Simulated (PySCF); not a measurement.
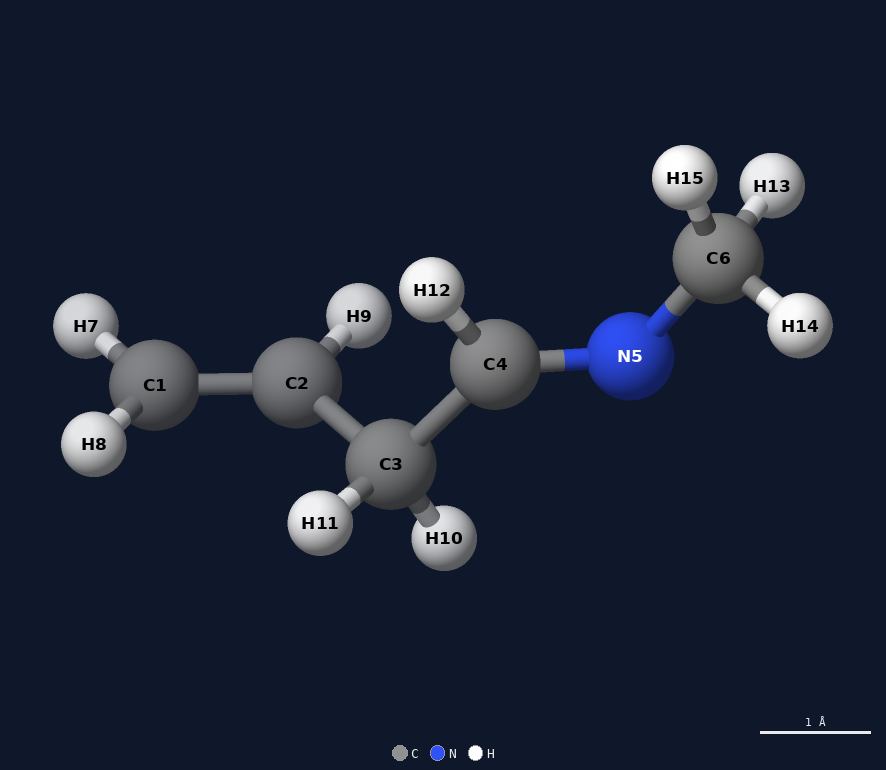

Geometry: a frame of a GFN2-xTB molecular-dynamics simulation, not a minimum.

Estimate the angles C2–C1–H7, C2–C1–H8, C2–C3–C4, C2–C3–H11, C3–C2–H9, C3–C4–N5, C3–C4–H12, C4–C3–H10, C4–N5–C6, N5–C4–H12, N5–C6–H13, N5–C6–H14.

```tsv
angle	degrees
C2–C1–H7	126.0
C2–C1–H8	117.3
C2–C3–C4	112.7
C2–C3–H11	109.1
C3–C2–H9	113.2
C3–C4–N5	126.6
C3–C4–H12	109.1
C4–C3–H10	114.2
C4–N5–C6	123.4
N5–C4–H12	124.0
N5–C6–H13	108.4
N5–C6–H14	104.1
```

The PBE0/pcSseg-1 NMR shielding run behind this (15 atoms in its input) took 17 s (wall time) on one thread (processor not recorded).
